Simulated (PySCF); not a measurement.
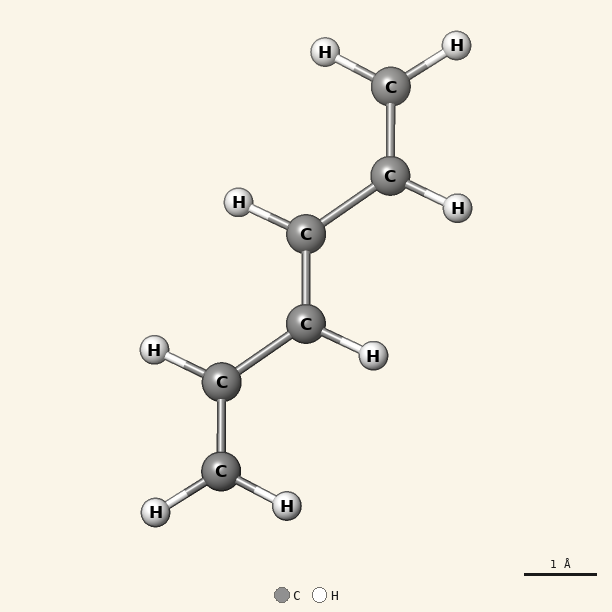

The computed structure is the end point of a PBE0-D3(BJ)/def2-SVP optimisation. No frequency run is at hand to confirm it as a minimum.

Q: What is the molecular formula?

A: C₆H₈, 14 atoms: 6 carbon and 8 hydrogen.

Q: Which point group does it belong to?

A: C2h.

Q: Write the SMILES.

A: C=C/C=C/C=C

Cost: the PBE0-D3(BJ)/def2-SVP geometry optimisation behind this (14 atoms in its input) took 27 s (wall time) on one thread (processor not recorded).
